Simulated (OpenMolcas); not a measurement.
**Run report: Re⁶⁺ complex, multiconfigurational calculation**

System: Re⁶⁺ with 6 ligands (F; octahedron, 1.91 Å), with no charges around it.
Method: state-averaged CASSCF, active space 1 electron in the shell 5d, basis ANO-RCC-VTZP on the metal and ANO-RCC-VDZP on the ligands, DKH2 scalar Hamiltonian, spin-orbit coupling by RASSI with atomic mean-field integrals (OpenMolcas).

## Input
```
&GATEWAY
Coord
7

Re 0.0 0.0 0.0
F 1.910000 0.000000 0.000000
F 0.000000 1.910000 0.000000
F -1.910000 0.000000 0.000000
F 0.000000 -1.910000 0.000000
F 0.000000 0.000000 1.910000
F 0.000000 0.000000 -1.910000
Basis=Re.ANO-RCC-VTZP,F.ANO-RCC-VDZP
Group=XYZ
NoMove
AngMom=0.0 0.0 0.0
AMFI
RICD
&SEWARD
&RASSCF
FileOrb=start.orb
Symmetry=1
Spin=2
nActEl=1 0 0
Inactive=30 34
Ras2=5 0
CIRoot=5 5 1
SDav=5
CIMx=300
Iter=150 100
PrWF=0.3
OrbListing=Nothing
MaxOrb=0
LevShft=1.0
>>> COPY $Project.JobIph JOB001
&RASSI
NrOfJobIphs=1 5
1 2 3 4 5
IphNames
JOB001
EJob
SpinOrbit
DIPRint=1.0
SOCoupling=1000.0
Subsets=2
Property=9
'ANGMOM' 1 'ANGMOM' 2 'ANGMOM' 3 'MLTPL  1' 1 'MLTPL  1' 2 'MLTPL  1' 3
'AMFI' 1 'AMFI' 2 'AMFI' 3
SOProperty=3
'ANGMOM' 1 'ANGMOM' 2 'ANGMOM' 3
```

The file start.orb holds starting orbitals from an earlier step. A driver script formed the levels outside the program, from RASSI's spin-orbit matrix and the active-space energies, averaged over the components of each term or state.

Launched with:
```bash
OMP_NUM_THREADS=1 MOLCAS_MEM=2457 MOLCAS_PROJECT=a pymolcas a.inp > a.log  # once for each step of the input, in one work folder
```

## Output (extracts)
```
--- SEWARD ---
Basis set label: RE.ANO-RCC...8S7P5D3F2G1H.

      Electronic valence basis set:
      ------------------
      Associated Effective Charge  75.000000 au
      Associated Actual Charge     75.000000 au
      Nuclear Model: Point charge

      Shell  nPrim  nBasis  Cartesian Spherical Contaminant
         s      24       8        X
         p      21       7        X
         d      15       5                 X
         f      11       3                 X
         g       4       2                 X
         h       2       1                 X
                  Relativistic Douglas-Kroll-Hess integrals:
                    - DKH order of Hamiltonian: 2
                    - DKH order of Properties : 0
                  Atomic mean-field integrals
--- RASSCF ---
Wave function specifications:
      -----------------------------

      Number of closed shell electrons         128
      Number of electrons in active shells       1
      Max number of holes in RAS1 space          0
      Max nr of electrons in RAS3 space          0
      Number of inactive orbitals               64
      Number of active orbitals                  5
      Number of secondary orbitals             119
      Spin quantum number                      0.5
      State symmetry                             1
Orbital specifications:
      -----------------------

      Symmetry species                           1   2
                                                ag  au
      Frozen orbitals                            0   0
      Inactive orbitals                         30  34
      Active orbitals                            5   0
      RAS1 orbitals                              0   0
      RAS2 orbitals                              5   0
      RAS3 orbitals                              0   0
      Secondary orbitals                        58  61
      Deleted orbitals                           0   0
      Number of basis functions                 93  95
      Number of CSFs                             5
      Number of root(s) required                 5
      Iter CI   SX   CI       RASSCF       Energy    max ROT     max BLB   max BLB  Level Ln srch  Step   QN
          iter iter root      energy       change     param      element    value   shift minimum  type update
 Nr of preliminary CI iterations:   1
      Total energies have been shifted. Add               -17000.00 au
        1   1   14    0  -271.62465653    0.00E+00  -1.28E-01*  30  33 1  4.76E-01*  1.26   0.00    SX    NO
        2   1   14    0  -273.12524585   -1.50E+00* -1.29E-01*  30  33 1  3.95E-01*  0.92   0.00    SX    NO
        3   1   15    0  -273.69669360   -5.71E-01* -8.58E-02   30  33 1  2.21E-01*  0.63   0.00    SX    NO
        4   1   15    0  -273.85526593   -1.59E-01* -2.33E-02   18  64 2  7.59E-02*  0.65   0.00    SX    NO
        5   1   14    0  -273.88701139   -3.17E-02*  2.52E-02   11  46 2 -4.92E-02*  0.64   1.33    QN   YES
        6   1   13    0  -273.89811476   -1.11E-02* -6.17E-03   13  48 2  1.27E-02*  0.66   0.99    QN   YES
        7   1   12    0  -273.89879042   -6.76E-04* -2.97E-03   30  33 1 -4.16E-03*  0.66   1.46    QN   YES
        8   1   11    0  -273.89897248   -1.82E-04* -1.44E-03   30  33 1 -2.00E-03*  0.66   1.30    QN   YES
        9   1   11    0  -273.89901424   -4.18E-05*  1.38E-03   30  33 1 -1.27E-03*  0.66   1.62    QN   YES
       10   1   10    0  -273.89903221   -1.80E-05* -4.50E-04   18  60 1 -5.28E-04*  0.66   1.30    QN   YES
       11   1    9    0  -273.89903531   -3.10E-06*  1.36E-04   18  60 1 -1.84E-04*  0.66   1.29    QN   YES
       12   1    9    0  -273.89903574   -4.27E-07*  4.01E-05   18  45 1  7.02E-05   0.66   1.19    QN   YES
       13   1    7    0  -273.89903578   -3.83E-08*  2.12E-05   22  63 2  1.83E-05   0.66   1.23    QN   YES
       14   1    6    0  -273.89903578   -4.60E-09  -3.86E-06   18  60 1  9.13E-06   0.66   1.19    QN   YES
      Convergence after 14 iterations
       15   1    6    0  -273.89903578   -4.91E-10  -3.86E-06   18  60 1  3.70E-06   0.66   1.19    QN   YES
      Natural orbitals and occupation numbers for root  1
      sym 1:   1.000000   0.000000  -0.000000  -0.000000  -0.000000
      Natural orbitals and occupation numbers for root  2
      sym 1:   0.000000   1.000000   0.000000  -0.000000  -0.000000
      Natural orbitals and occupation numbers for root  3
      sym 1:   1.000000   0.000000   0.000000  -0.000000  -0.000000
::    RASSCF root number  1 Total energy: -17273.97391967
::    RASSCF root number  2 Total energy: -17273.97391967
::    RASSCF root number  3 Total energy: -17273.97391967
::    RASSCF root number  4 Total energy: -17273.78670995
::    RASSCF root number  5 Total energy: -17273.78670995
--- RASSI ---
SPIN-FREE ENERGIES:
  (Shifted by EMIN (a.u.) =     -17273.9739196724)

 SF State       Relative EMIN(au)   Rel lowest level(eV)    D:o, cm**(-1)

     1             0.0000000000        0.0000000000              0.0000
     2             0.0000000000        0.0000000000              0.0000
     3             0.0000000000        0.0000000000              0.0000
     4             0.1872097195        5.0942359852          41087.7842
     5             0.1872097203        5.0942360068          41087.7843
     Dipole printing threshold changed to   1.00000000E+00
Eigenvalues of complex Hamiltonian:
   -----------------------------------
  (Shifted by EMIN (a.u.) =     -17273.9739196724)

 SO State       Relative EMIN(au)   Rel lowest level(eV)    D:o, cm**(-1)

     1            -0.0091980945        0.0000000008              0.0000
     2            -0.0091980945        0.0000000008              0.0000
     3            -0.0091980945        0.0000000000              0.0000
     4            -0.0091980945        0.0000000000              0.0000
     5             0.0148815541        0.6552406182           5284.8720
     6             0.0148815541        0.6552406182           5284.8720
     7             0.1889670369        5.3923479312          43492.2192
     8             0.1889670369        5.3923479312          43492.2192
     9             0.1889670377        5.3923479523          43492.2193
    10             0.1889670377        5.3923479523          43492.2193
Weights of the five most important spin-orbit-free states for each spin-orbit state.

 SO State  Total energy (au)           Spin-free states, spin, and weights
 -------------------------------------------------------------------------------------------------------
    1        -0.009198       3 0.5  0.6484    2 0.5  0.2487    1 0.5  0.0940    5 0.5  0.0089    4 0.5  0.0000
    2        -0.009198       3 0.5  0.6483    2 0.5  0.2491    1 0.5  0.0938    5 0.5  0.0089    4 0.5  0.0000
    3        -0.009198       1 0.5  0.5667    2 0.5  0.4121    3 0.5  0.0123    4 0.5  0.0089    5 0.5  0.0000
    4        -0.009198       1 0.5  0.5670    2 0.5  0.4117    3 0.5  0.0124    4 0.5  0.0089    5 0.5  0.0000
    5         0.014882       1 0.5  0.3333    2 0.5  0.3333    3 0.5  0.3333    5 0.5  0.0000    4 0.5  0.0000
    6         0.014882       1 0.5  0.3333    2 0.5  0.3333    3 0.5  0.3333    5 0.5  0.0000    4 0.5  0.0000
    7         0.188967       4 0.5  0.9911    1 0.5  0.0051    2 0.5  0.0036    3 0.5  0.0001    5 0.5  0.0000
    8         0.188967       4 0.5  0.9911    1 0.5  0.0051    2 0.5  0.0036    3 0.5  0.0001    5 0.5  0.0000
    9         0.188967       5 0.5  0.9911    3 0.5  0.0058    2 0.5  0.0023    1 0.5  0.0008    4 0.5  0.0000
   10         0.188967       5 0.5  0.9911    3 0.5  0.0058    2 0.5  0.0023    1 0.5  0.0008    4 0.5  0.0000
 -------------------------------------------------------------------------------------------------------
```

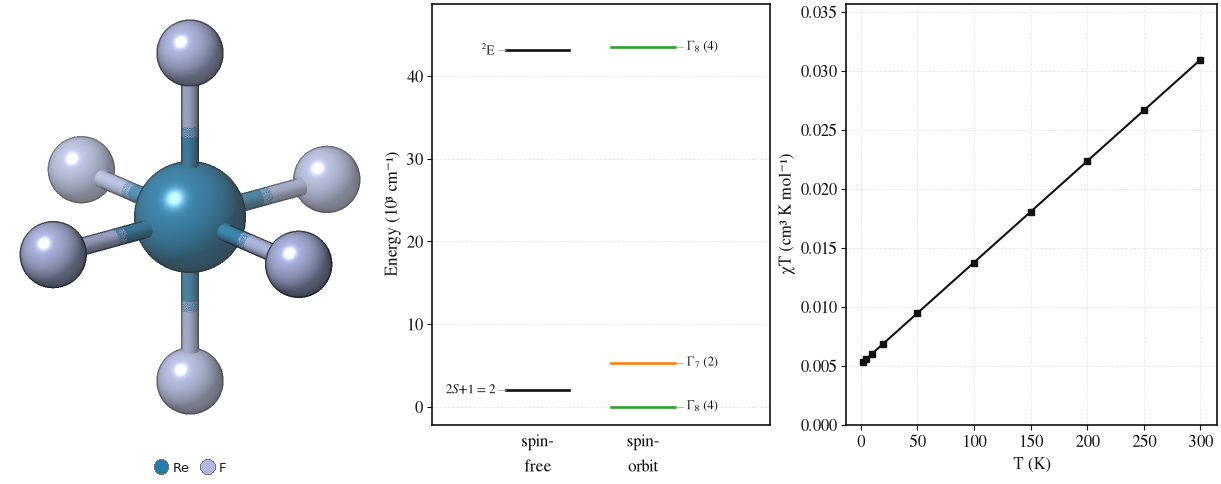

Fig. 1: Re⁶⁺ (5d) with 6 ligands, F⁻, at 1.91 Å (arrangement: octahedron, Oh), and its levels and susceptibility. Labels give the representation in O, Td, D4 or D3 as the site allows (double group for half-integer spin) where it could be assigned and, in brackets, the degeneracy; spin-free states, where drawn, share the zero of the spin-orbit levels. Powder susceptibility by Van Vleck's formula. The ground level is Γ₈, 4-fold degenerate, 100 % from states of spin multiplicity 2. The next level lies at 5,280 cm⁻¹ (Γ₇). A ligand-field fit to the spin-free states gives |10Dq| = 41,100 cm⁻¹. χT is 0.00532 cm³ K mol⁻¹ at 2 K and 0.0309 at 300 K, an effective moment of 0.50 μB. The active orbitals hold 67 to 82 % metal character (Löwdin), and the Mulliken charge of the metal is +2.60.

## Key numbers

```tsv
quantity	value
outcome	converged
energy of the lowest spin-free term	−17273.97392 hartree
energy of the lowest spin-orbit level	−17273.98312 hartree
largest spread among components of a term	0.0 cm⁻¹
hardware	1 thread of Arm Neoverse V2, 24 GiB of memory available, shared host
wall time	24 s
peak memory	0.65 GiB
```

## Notes

Caveats: covalent bonds, ligand orbitals missing from the active space; distances are set from ionic radii, not optimised.
